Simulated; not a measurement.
# Se: what a guessed cell relaxes into, part 2 of 3

The task: take a trial cell of Se to zero force and stress.

DFT PBE, scalar-relativistic, plane waves, PAW. The steps go on from the part before.

## Step 3: Coarse relaxation

Input file input.yaml:

```yaml
crystal:
  lattice:
    - [3.8775386, 2.23869795, 2.29876272]
    - [-3.8775386, 2.23869795, 2.29876272]
    - [0.0, -4.47739591, 2.29876272]
  atoms:
    - { symbol: Se, position: [0.32954438, 0.32954438, 0.32954438] }
    - { symbol: Se, position: [0.67045562, 0.67045562, 0.67045562] }
    - { symbol: Se, position: [0.61217956, 0.38782044, 0.0] }
    - { symbol: Se, position: [0.0, 0.61217956, 0.38782044] }
    - { symbol: Se, position: [0.38782044, 0.0, 0.61217956] }
basis:
  ecutwfc: 420
kpoints:
  mp_grid: { grid: [6, 6, 6] }
hamiltonian:
  xc: pbe
scf:
  occupations: { method: gaussian, width: 0.1 }
  lower_state_search: "off"
output:
  forces: true
  stress: true
  eigenvalues: true
relax:
  adjacent_minimum: "off"
  f_tol: 0.04
  max_steps: 70
  cell: { stress_tol: 0.4 }
```

Command:

```
> dft run input.yaml --threads 1 --pin off --max-ram 2560MiB --backend cpu --events-out ev --progress --plain --runs-dir out
```

The program printed:

```text
Warning: RAYON_NUM_THREADS=1 ignored (pool sized by the plan → 1); use --threads N
Engine: dft, aarch64-unknown-linux-gnu
Pseudopotentials: kind: paw
Pseudopotential: Se, paw, valence charge 16, recommended cutoff 420 eV (normal), Se.paw
Functional definition: PBE
  parameter kappa = 0.804
  parameter beta = 0.06672455060314922
  exchange = pbe_x(kappa = kappa, mu = beta*pi^2/3)
  correlation = pbe_c(beta = beta)
Crystal: 5 atoms, lattice volume = 119.728 Å³
Basis set: ecut = 420 eV, 2365 PW (Γ), exchange–correlation on 72×72×72 points (8 copies of the dense FFT grid, shifted against one another)
Bands: 48, of which v1, the nominal top of the filled ones, is band 40 counted from 1 (39 counted from 0)
Symmetry: 6 space group operations
Space group: R32 (ITA 155), of the structure as read, at distance tolerance 4.9e-5 Å
k-points: 32 of 216 (time reversal used)
Non-local potential: Se, projectors of the file, l = 0: 2, l = 1: 2, l = 2: 3, l = 3: 1
PAW form: soft (Blöchl's): semilocal exchange-correlation on the pseudo side does not see the compensation charge
PAW one-centre angular grid: Se, 590 points (default); XC on 64 Gauss nodes
Initial density: superposition of atomic densities (neutral atoms: chi_scale 0, normalization atom), corrected by the library's trained network
Initial wavefunctions: pseudopotential atomic-orbital guess
Functional: x = pbe(κ = 0.804, μ = 0.2195149727645171), c = pbe(β = 0.06672455060314922)
SCF iter   1: F=—  HF=-27340.243235 eV  |F-HF|=—  |Δ(HF+E_count)|=         —  Δρ=5.70e-3  dr2=3.18e-2  ethr=1.77e-3  ⟨swp⟩=6.8  Hψ=5872  notcnv=0
preconditioner: auto → LDOS  [insulator: Δε(μ)=0.170 eV  Ē_g=11.123 eV  σ=0.100 eV  W_gap=0.74  n_scr=24 (ndim 8)  ℏωp=18.6 eV  f_vac=0.199  D(μ)=1.21/eV (n_scr^D=6)  ε∞_Penn≈3.8  β→1.0]
SCF iter   2: F=—  HF=-27340.244429 eV  |F-HF|=—  |Δ(HF+E_count)|=   1.19e-3  Δρ=2.60e-3  dr2=1.31e-2  ethr=3.98e-5  ⟨swp⟩=2.0  Hψ=3249  notcnv=0  defer=79
SCF iter   3: F=—  HF=-27340.239570 eV  |F-HF|=—  |Δ(HF+E_count)|=   4.86e-3  Δρ=5.38e-4  dr2=5.62e-4  ethr=1.64e-5  ⟨swp⟩=2.0  Hψ=2894  notcnv=0  defer=79
SCF iter   4: F=—  HF=-27340.239448 eV  |F-HF|=—  |Δ(HF+E_count)|=   1.22e-4  Δρ=8.73e-5  dr2=9.37e-6  ethr=7.02e-7  ⟨swp⟩=2.0  Hψ=2744  notcnv=0  defer=79
SCF iter   5: F=—  HF=-27340.239505 eV  |F-HF|=—  |Δ(HF+E_count)|=   5.76e-5  Δρ=2.77e-5  dr2=1.35e-6  ethr=1.17e-8  ⟨swp⟩=2.0  Hψ=2751  notcnv=0  defer=79
SCF iter   6: F=-27340.239506 eV  HF=-27340.239506 eV  |F-HF|=1.06e-7  |Δ(HF+E_count)|=   1.12e-6  Δρ=5.23e-6  dr2=3.89e-8  ethr=1.25e-10  ⟨swp⟩=7.8  Hψ=7847  notcnv=0
SCF 1 converged in 6 iterations: F = -27340.239506 eV  dr2 = 3.89e-8
relax step   1: F+E_penalty+E_count = -27340.23950641 eV  Δ(F+E_penalty+E_count) = +0.000e0 eV  max|allowed force component| = 3.304e0 eV/Å  Δτ_max = 0.0000 Å  P = +28.192 GPa  Ω = 119.728 Å³  (6 SCF iters, dr2 threshold 1.00e-7 eV, accepted)
Crystal: 5 atoms, lattice volume = 136.262 Å³
Basis set: ecut = 420 eV, 2631 PW (Γ), exchange–correlation on 72×72×72 points (8 copies of the dense FFT grid, shifted against one another)
Initial density: handed on by an earlier stage of this run
Initial wavefunctions: those handed on with the density
iter 1 solved again at ethr=8.61e-5 eV; its pass at ethr=3.10e-3 eV (dr2=6.89e-2 eV) is discarded
SCF iter   1: F=—  HF=-27342.620480 eV  |F-HF|=—  |Δ(HF+E_count)|=         —  Δρ=6.07e-3  dr2=6.90e-2  ethr=8.61e-5  ⟨swp⟩=1.0  Hψ=8306  notcnv=0
preconditioner: auto → LDOS  [metal: Δε(μ)=0.043 eV  Ē_g=10.376 eV  σ=0.100 eV  W_gap=0.24  n_scr=24 (ndim 8)  ℏωp=17.4 eV  f_vac=0.231  D(μ)=2.75/eV (n_scr^D=12)  β→1.0]
SCF iter   2: F=—  HF=-27342.611393 eV  |F-HF|=—  |Δ(HF+E_count)|=   9.09e-3  Δρ=1.93e-3  dr2=5.59e-3  ethr=8.61e-5  ⟨swp⟩=2.0  Hψ=3073  notcnv=0
SCF iter   3: F=—  HF=-27342.608820 eV  |F-HF|=—  |Δ(HF+E_count)|=   2.57e-3  Δρ=6.24e-4  dr2=8.03e-4  ethr=6.99e-6  ⟨swp⟩=2.0  Hψ=2925  notcnv=0
SCF iter   4: F=—  HF=-27342.608303 eV  |F-HF|=—  |Δ(HF+E_count)|=   5.16e-4  Δρ=1.42e-4  dr2=3.46e-5  ethr=1.00e-6  ⟨swp⟩=2.0  Hψ=2823  notcnv=0
SCF iter   5: F=—  HF=-27342.608320 eV  |F-HF|=—  |Δ(HF+E_count)|=   1.64e-5  Δρ=4.40e-5  dr2=2.99e-6  ethr=4.33e-8  ⟨swp⟩=2.0  Hψ=2563  notcnv=0
SCF iter   6: F=-27342.608321 eV  HF=-27342.608321 eV  |F-HF|=2.82e-9  |Δ(HF+E_count)|=   9.63e-7  Δρ=9.98e-6  dr2=1.56e-7  ethr=6.25e-10  ⟨swp⟩=7.8  Hψ=8237  notcnv=0
SCF 2 converged in 6 iterations: F = -27342.608321 eV  dr2 = 1.56e-7
relax step   2: F+E_penalty+E_count = -27342.60832084 eV  Δ(F+E_penalty+E_count) = -2.369e0 eV  max|allowed force component| = 1.317e0 eV/Å  Δτ_max = 0.0572 Å  P = +11.756 GPa  Ω = 136.262 Å³  energy of the carried Pulay correction = -1.204e-3 eV  (6 SCF iters, dr2 threshold 5.00e-7 eV, accepted)
Crystal: 5 atoms, lattice volume = 149.407 Å³
Basis set: ecut = 420 eV, 2907 PW (Γ), exchange–correlation on 72×72×72 points (8 copies of the dense FFT grid, shifted against one another)
iter 1 solved again at ethr=4.60e-5 eV; its pass at ethr=3.10e-3 eV (dr2=3.68e-2 eV) is discarded
SCF iter   1: F=—  HF=-27343.411233 eV  |F-HF|=—  |Δ(HF+E_count)|=         —  Δρ=4.85e-3  dr2=3.68e-2  ethr=4.60e-5  ⟨swp⟩=2.0  Hψ=8546  notcnv=0
preconditioner: auto → LDOS  [metal: Δε(μ)=0.022 eV  Ē_g=9.900 eV  σ=0.100 eV  W_gap=0.12  n_scr=30 (ndim 8)  ℏωp=16.6 eV  f_vac=0.242  D(μ)=3.13/eV (n_scr^D=24)  β→1.0]
SCF iter   2: F=—  HF=-27343.405675 eV  |F-HF|=—  |Δ(HF+E_count)|=   5.56e-3  Δρ=1.75e-3  dr2=5.25e-3  ethr=4.60e-5  ⟨swp⟩=2.0  Hψ=2939  notcnv=0
SCF iter   3: F=—  HF=-27343.403674 eV  |F-HF|=—  |Δ(HF+E_count)|=   2.00e-3  Δρ=4.74e-4  dr2=5.00e-4  ethr=6.56e-6  ⟨swp⟩=2.0  Hψ=2832  notcnv=0
SCF iter   4: F=—  HF=-27343.403485 eV  |F-HF|=—  |Δ(HF+E_count)|=   1.89e-4  Δρ=1.10e-4  dr2=2.16e-5  ethr=6.25e-7  ⟨swp⟩=2.0  Hψ=2825  notcnv=0
SCF iter   5: F=—  HF=-27343.403580 eV  |F-HF|=—  |Δ(HF+E_count)|=   9.42e-5  Δρ=3.03e-5  dr2=1.29e-6  ethr=2.71e-8  ⟨swp⟩=3.0  Hψ=2873  notcnv=0
SCF iter   6: F=-27343.403581 eV  HF=-27343.403581 eV  |F-HF|=4.88e-9  |Δ(HF+E_count)|=   1.46e-6  Δρ=4.84e-6  dr2=4.28e-8  ethr=6.25e-10  ⟨swp⟩=7.8  Hψ=7048  notcnv=0
SCF 3 converged in 6 iterations: F = -27343.403581 eV  dr2 = 4.28e-8
relax step   3: F+E_penalty+E_count = -27343.40358115 eV  Δ(F+E_penalty+E_count) = -7.953e-1 eV  max|allowed force component| = 4.794e-1 eV/Å  Δτ_max = 0.0786 Å  P = +3.855 GPa  Ω = 149.407 Å³  energy of the carried Pulay correction = -2.057e-3 eV  (6 SCF iters, dr2 threshold 5.00e-7 eV, accepted)
[... from here on, the SCF cycles and remarks between the steps are left out ...]
relax step   4: F+E_penalty+E_count = -27343.60613962 eV  Δ(F+E_penalty+E_count) = -2.026e-1 eV  max|allowed force component| = 2.212e-1 eV/Å  Δτ_max = 0.1241 Å  P = +0.275 GPa  Ω = 155.171 Å³  energy of the carried Pulay correction = -2.406e-3 eV  (6 SCF iters, dr2 threshold 5.00e-7 eV, accepted)
relax step   5: F+E_penalty+E_count = -27343.62133583 eV  Δ(F+E_penalty+E_count) = -1.520e-2 eV  max|allowed force component| = 4.062e-1 eV/Å  Δτ_max = 0.2000 Å  P = -1.670 GPa  Ω = 151.137 Å³  energy of the carried Pulay correction = -2.163e-3 eV  (6 SCF iters, dr2 threshold 5.00e-7 eV, accepted)
relax step   6: F+E_penalty+E_count = -27343.71756332 eV  Δ(F+E_penalty+E_count) = -9.623e-2 eV  max|allowed force component| = 2.131e-1 eV/Å  Δτ_max = 0.1276 Å  P = -0.323 GPa  Ω = 151.863 Å³  energy of the carried Pulay correction = -2.207e-3 eV  (5 SCF iters, dr2 threshold 5.00e-7 eV, accepted)
relax step   7: F+E_penalty+E_count = -27343.78522059 eV  Δ(F+E_penalty+E_count) = -6.766e-2 eV  max|allowed force component| = 1.070e-1 eV/Å  Δτ_max = 0.1885 Å  P = +1.123 GPa  Ω = 150.589 Å³  energy of the carried Pulay correction = -2.130e-3 eV  (6 SCF iters, dr2 threshold 5.00e-7 eV, accepted)
relax step   8: F+E_penalty+E_count = -27343.80245368 eV  Δ(F+E_penalty+E_count) = -1.723e-2 eV  max|allowed force component| = 9.860e-2 eV/Å  Δτ_max = 0.0497 Å  P = +0.622 GPa  Ω = 154.472 Å³  energy of the carried Pulay correction = -2.364e-3 eV  (5 SCF iters, dr2 threshold 5.00e-7 eV, accepted)
relax step   9: F+E_penalty+E_count = -27343.80592490 eV  Δ(F+E_penalty+E_count) = -3.471e-3 eV  max|allowed force component| = 3.220e-2 eV/Å  Δτ_max = 0.0209 Å  P = -0.081 GPa  Ω = 156.645 Å³  energy of the carried Pulay correction = -2.492e-3 eV  (5 SCF iters, dr2 threshold 5.00e-7 eV, accepted)
relax step  10: F+E_penalty+E_count = -27343.80847555 eV  Δ(F+E_penalty+E_count) = -2.551e-3 eV  max|allowed force component| = 6.688e-3 eV/Å  Δτ_max = 0.0111 Å  P = +0.019 GPa  Ω = 155.749 Å³  energy of the carried Pulay correction = -2.440e-3 eV  (4 SCF iters, dr2 threshold 5.00e-7 eV, accepted)
relax step  11: F+E_penalty+E_count = -27343.82522211 eV  Δ(F+E_penalty+E_count) = -1.675e-2 eV  max|allowed force component| = 6.560e-3 eV/Å  Δτ_max = 0.0000 Å  P = +0.229 GPa  Ω = 155.749 Å³  stress off target by 4.87e-1 GPa  SCF on the basis re-selected at this cell (its energy is not comparable with the rows above)  (6 SCF iters)
relax step  12: F+E_penalty+E_count = -27343.82714388 eV  Δ(F+E_penalty+E_count) = -1.922e-3 eV  max|allowed force component| = 5.760e-3 eV/Å  Δτ_max = 0.0169 Å  P = +0.000 GPa  Ω = 156.551 Å³  energy of the carried Pulay correction = -3.543e-5 eV  (4 SCF iters, dr2 threshold 5.00e-7 eV, accepted)
iter 1 solved again at ethr=1.99e-8 eV; its pass at ethr=3.10e-3 eV (dr2=1.59e-5 eV) is discarded
SCF iter   1: F=—  HF=-27343.818889 eV  |F-HF|=—  |Δ(HF+E_count)|=         —  Δρ=2.95e-4  dr2=4.23e-6  ethr=1.99e-8  ⟨swp⟩=3.1  Hψ=9741  notcnv=0
preconditioner: auto → LDOS  [metal: Δε(μ)=0.018 eV  Ē_g=9.654 eV  σ=0.100 eV  W_gap=0.10  n_scr=32 (ndim 8)  ℏωp=16.3 eV  f_vac=0.225  D(μ)=2.81/eV (n_scr^D=18)  β→1.0]
SCF iter   2: F=—  HF=-27343.827177 eV  |F-HF|=—  |Δ(HF+E_count)|=   8.29e-3  Δρ=1.68e-5  dr2=9.49e-7  ethr=5.29e-9  ⟨swp⟩=2.3  Hψ=2041  notcnv=0
SCF iter   3: F=—  HF=-27343.827175 eV  |F-HF|=—  |Δ(HF+E_count)|=   2.34e-6  Δρ=7.34e-6  dr2=8.21e-8  ethr=1.19e-9  ⟨swp⟩=2.0  Hψ=2022  notcnv=0
SCF iter   4: F=—  HF=-27343.827177 eV  |F-HF|=—  |Δ(HF+E_count)|=   2.59e-6  Δρ=2.29e-6  dr2=1.87e-8  ethr=1.03e-10  ⟨swp⟩=2.0  Hψ=2822  notcnv=0
SCF iter   5: F=-27343.827177 eV  HF=-27343.827177 eV  |F-HF|=1.18e-9  |Δ(HF+E_count)|=   4.80e-9  Δρ=4.98e-7  dr2=2.92e-10  ethr=4.00e-12  ⟨swp⟩=3.2  Hψ=6707  notcnv=0
SCF 13 converged in 5 iterations: F = -27343.827177 eV  dr2 = 2.92e-10
relax step  13: F+E_penalty+E_count = -27343.82717722 eV  Δ(F+E_penalty+E_count) = -3.334e-5 eV  max|allowed force component| = 5.785e-3 eV/Å  Δτ_max = 0.0000 Å  P = +0.000 GPa  Ω = 156.551 Å³  stress off target by 4.78e-2 GPa  SCF on the basis re-selected at this cell (its energy is not comparable with the rows above)  (5 SCF iters)
basis re-selected at this cell: Δ(F+E_penalty+E_count) = -3.334e-5 eV, ΔP = -0.000 GPa vs the last step (what re-selecting the basis moved, of the pressure what is left beyond the Pulay correction that the steps carried, after the strain that the cell walked since its last selection, with what the two solves' SCF thresholds leave and, on support functions, any second-order correction that the steps lacked; it is no measure of the basis error at this ecutwfc). This SCF's stress stands 4.78e-2 GPa from its target on what of the cell is left free (relax.cell.stress_tol is 4.00e-1 GPa) and its largest allowed force component is 5.78e-3 eV/Å (relax.f_tol is 4.00e-2 eV/Å): within both
SCF converged after 5 iterations
Free energy (F): -27343.827177 eV
Harris-Foulkes:  -27343.827177 eV  (|F-HF|=1.18e-9)
Internal energy: -27343.813109 eV  (E = F + TS)
E sigma→0 (E₀):  -27343.820143 eV
Entropy (-TS):   -0.014069 eV (-2.814 meV/atom)
Fermi energy:    5.458555 eV
--- Per-component energies (eV) ---
  E_band       = -2166.253633
  E_kinetic    = 581.837310
  E_local      = -14144.724034  (includes V_loc(G=0)·N_el)
  E_nonlocal   = -2971.224114
  E_hartree    = 6882.721250
  E_xc         = -515.831649
  E_vxc        = -483.670660  (∫ρ·V_xc dr)
  E_paw        = -9560.542022  (= ΣΔE_a)
  E_vpaw       = 1086.088450  (= ΣTr[D̂ρ^β])
  E_aug_tail   = -0.002957  (compensation charges beyond the density's cutoff)
  E_ewald      = -7616.046892
  E_smearing   = -0.014069  (= −TS)
  E_closure    = -0.000000  (closes the sum)
  Σ components = -27343.827177   (vs F -27343.827177, Δ=0.00e0)
--- Forces (eV/Å), atoms counted from 1 ---
  atom   1  Se    -0.00000000    -0.00000000     0.00498193
  atom   2  Se    -0.00000000     0.00000000    -0.00498193
  atom   3  Se    -0.00578491     0.00000000    -0.00000000
  atom   4  Se     0.00289245    -0.00500988    -0.00000000
  atom   5  Se     0.00289245     0.00500988     0.00000000
  max |Σ_I F_I| component: 2.95e-17 eV/Å
--- Stress (GPa, compression-positive) ---
       -0.023500       0.000000       0.000000
        0.000000      -0.023500      -0.000000
        0.000000      -0.000000       0.047798
  P = ⅓ Tr σ = 0.0003 GPa (0.003 kbar)
--- Band table (eV; the first three rows and the last of 32) ---
  k-point 0: bands = ["-42.9555", "-42.9490", "-42.9490", "-42.9443", "-42.9420", "-42.9420", "-42.8909", "-42.8909", "-42.8809", "-42.8809", "-42.8430", "-42.8371", "-42.8371", "-42.8028", "-42.8020", "-42.8020", "-42.7820", "-42.7753", "-42.7753", "-42.6778", "-42.6778", "-42.6774", "-42.6774", "-42.6094", "-42.6082", "-9.9476", "-7.6128", "-7.2922", "-7.2922", "-5.6143", "0.0900", "0.0900", "1.4715", "1.4715", "2.2172", "2.9646", "2.9646", "4.2091", "4.8223", "4.8223", "4.9045", "5.4460", "8.5690", "8.5690", "8.9076", "9.8546", "11.1708", "11.1708"]
  k-point 1: bands = ["-42.9554", "-42.9509", "-42.9471", "-42.9442", "-42.9425", "-42.9414", "-42.8910", "-42.8904", "-42.8816", "-42.8808", "-42.8426", "-42.8374", "-42.8371", "-42.8028", "-42.8023", "-42.8018", "-42.7817", "-42.7767", "-42.7743", "-42.6778", "-42.6777", "-42.6775", "-42.6774", "-42.6094", "-42.6082", "-9.8661", "-8.0145", "-7.3677", "-6.8307", "-5.7046", "0.0315", "0.3034", "0.9588", "1.7533", "2.3962", "2.4684", "3.6090", "4.0425", "4.4401", "4.7630", "5.2426", "5.8491", "8.3576", "8.4855", "8.5337", "10.2111", "10.9191", "11.4757"]
  k-point 2: bands = ["-42.9552", "-42.9524", "-42.9458", "-42.9440", "-42.9431", "-42.9410", "-42.8912", "-42.8892", "-42.8830", "-42.8808", "-42.8416", "-42.8382", "-42.8370", "-42.8028", "-42.8025", "-42.8017", "-42.7809", "-42.7782", "-42.7736", "-42.6778", "-42.6777", "-42.6775", "-42.6774", "-42.6094", "-42.6081", "-9.6399", "-8.5607", "-7.2802", "-6.4310", "-5.9153", "0.0027", "0.5186", "0.7613", "1.7419", "1.9785", "2.8060", "3.7699", "3.8180", "4.4568", "4.9796", "5.6603", "6.4518", "7.4715", "7.9172", "8.4024", "10.9378", "11.0844", "11.9507"]
  k-point 31: bands = ["-42.9559", "-42.9559", "-42.9437", "-42.9437", "-42.9420", "-42.9392", "-42.8910", "-42.8910", "-42.8816", "-42.8816", "-42.8436", "-42.8367", "-42.8367", "-42.8027", "-42.8027", "-42.8016", "-42.7794", "-42.7794", "-42.7736", "-42.6778", "-42.6778", "-42.6774", "-42.6774", "-42.6094", "-42.6081", "-8.7210", "-8.2676", "-8.2676", "-7.9682", "-4.4854", "-0.2625", "-0.1823", "-0.1823", "2.7492", "2.7492", "3.5468", "3.8574", "4.8077", "4.9539", "5.3644", "5.3644", "5.9198", "5.9198", "8.6739", "8.6739", "11.1404", "11.1404", "12.6489"]
--- Relaxed structure (11 steps of the walk, 11 accepted, 2 SCFs on fresh bases) ---
  F+E_penalty+E_count = -27343.82717722 eV   max|allowed force component| = 5.785e-3 eV/Å   (the final SCF, on the basis selected at the relaxed cell)
  cell:  # Å, volume = 156.5513 Å³
    - [4.047154549790995, 2.3366257667734303, 2.7590935536038117]
    - [-4.047154549790995, 2.3366257667734303, 2.7590935536038117]
    - [8.108910275425737e-34, -4.673251539548119, 2.7590935485214563]
  atoms:
    - { symbol: Se, position: [0.2958029559191083, 0.2958029559191083, 0.2958029559191084] }
    - { symbol: Se, position: [0.7041970440808919, 0.7041970440808919, 0.704197044080892] }
    - { symbol: Se, position: [0.6295855692240152, 0.3704144307759847, 0.0] }
    - { symbol: Se, position: [5.551115123125783e-17, 0.6295855692240153, 0.37041443077598474] }
    - { symbol: Se, position: [0.37041443077598457, 0.0, 0.6295855692240153] }
```

Run time: 4.9 min. Hardware: 1 thread of Arm Neoverse V1, shared host; peak memory 0.45 GiB.

Step by step:

```csv
step,E - E(step 1) (eV/cell),largest force component (eV/Å),pressure (GPa),volume (Å³)
1,0.0000,3.3041,28.19,119.73
2,-2.3688,1.3169,11.76,136.26
3,-3.1641,0.4794,3.86,149.41
4,-3.3666,0.2212,0.28,155.17
5,-3.3818,0.4062,-1.67,151.14
6,-3.4781,0.2131,-0.32,151.86
7,-3.5457,0.1070,1.12,150.59
8,-3.5629,0.0986,0.62,154.47
9,-3.5664,0.0322,-0.08,156.65
10,-3.5690,0.0067,0.02,155.75
11,-3.5857,0.0066,0.23,155.75
12,-3.5876,0.0058,0.00,156.55
13,-3.5877,0.0058,0.00,156.55
```

Step 1 is the start. Steps 11, 13 each repeat the geometry before them on a plane-wave basis chosen anew, so the energy can jump there without any move.

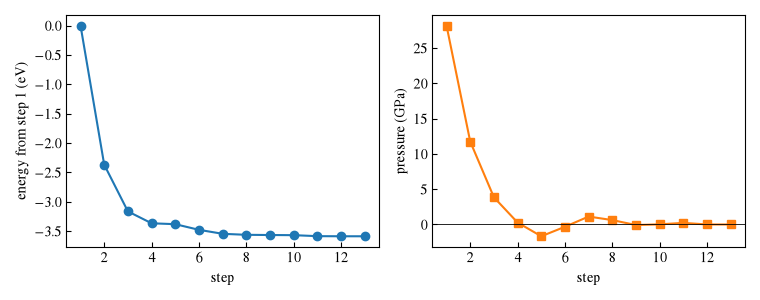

Energy and pressure along the relaxation.

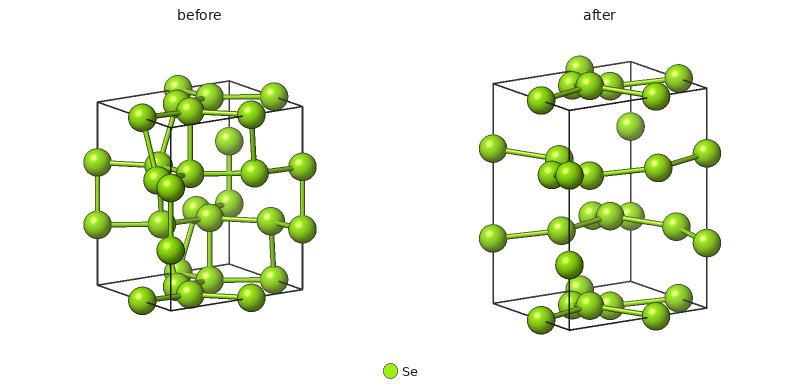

Before and after, at one scale.

Lengths and angles in the start's conventional setting:

|  | before | after | change |
| --- | --- | --- | --- |
| a (Å) | 7.755 | 8.094 | +4.4 % |
| b (Å) | 7.755 | 8.094 | +4.4 % |
| c (Å) | 6.896 | 8.277 | +20.0 % |
| volume (Å³/atom) | 23.95 | 31.31 | +30.8 % |
| shortest distance (Å) | 2.351 | 2.580 | +9.7 % |
| space group (0.01 Å) | R32 | R32 | same |

The run keeps the 6 symmetry operations of the start, so it could not have lowered the symmetry.

(Continued in part 3 of 3.)
